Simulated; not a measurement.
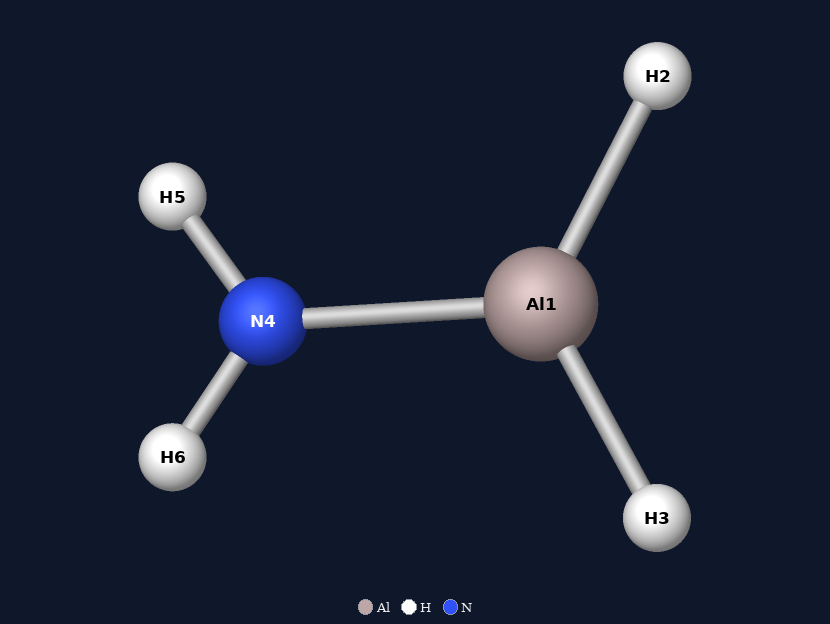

Sticks follow a distance rule. Harmonic vibrations computed with RKS PBE0-D4/def2-TZVP at a stationary point of the same level.

How many imaginary frequencies does it have?

Answer. A minimum: no imaginary frequency, and the lowest mode lies at 423 cm⁻¹.

List the wavenumbers.

Answer. 12 modes: 423, 443, 494, 606, 735, 752, 834, 1568, 1934, 1939, 3607, 3698 cm⁻¹.

Time and hardware: the PBE0-D4/def2-TZVP vibrational analysis behind this (6 atoms in its input) took 11 s on 4 threads of Arm Neoverse V2. The host was shared, and the program was a development build.
